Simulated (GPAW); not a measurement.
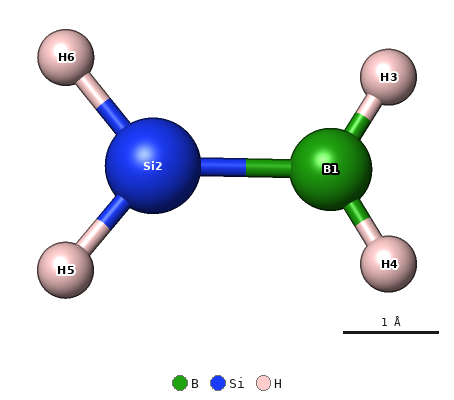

Fig. 1: The input geometry (ball-and-stick view, seen at a tilt; atoms are numbered from 1 in the order of the input).

**BSiH₄: single-point calculation**

System: BSiH₄, multiplicity 2, SMILES B[SiH2].
Method: PZ-SIC (PBE)/real-space grid, UKS, scalar-relativistic datasets (GPAW 26.7.0).

The geometry comes from this level: GFN2-xTB.

The input (sic.py):
```python
from ase.io.zmatrix import parse_zmatrix
from gpaw import FD, GPAW
from gpaw.directmin.etdm_fdpw import FDPWETDM

molecule = parse_zmatrix("""
B
Si 1 1.878189
H 1 1.177637 2 121.24341
H 1 1.177564 3 117.46443 2 -179.96558
H 2 1.472859 1 128.97865 4 0.27803
H 2 1.473047 5 102.25021 1 -179.9109
""")
molecule.set_cell([13.0, 13.0, 13.0])
molecule.center()
molecule.set_initial_magnetic_moments([0.5, 0.5, 0.0, 0.0, 0.0, 0.0])

calc = GPAW(mode=FD(force_complex_dtype=True),
            h=0.2,
            xc='PBE',
            occupations={'name': 'fixed-uniform'},
            nbands=7,
            maxiter=100,
            symmetry='off',
            legacy_gpaw=True,
            eigensolver=FDPWETDM(localizationtype='PM', functional={'name': 'PZ-SIC', 'scaling_factor': (0.5, 0.5)}),
            mixer={'backend': 'no-mixing'},
            txt='run.txt')
molecule.calc = calc

energy = molecule.get_potential_energy()
print(f'Energy = {energy:.5f} eV')
print('Levels (eV):', calc.get_eigenvalues().round(3))
```

Launch command:
```bash
python sic.py
```

Output:
```
Energy = -21.98391 eV
Levels (eV): [-16.657 -14.596 -11.805 -10.801 -10.089  -7.418  -1.845]
```

Key numbers:

| quantity | value |
| --- | --- |
| outcome | converged |
| energy relative to the program's reference atoms | −21.9839 eV |
| dipole moment | 1.22 D |
| hardware | 1 thread of Arm Neoverse N1, 60 GiB of memory available, shared host |
| wall time | 9 min |
| peak memory | 1.5 GiB |
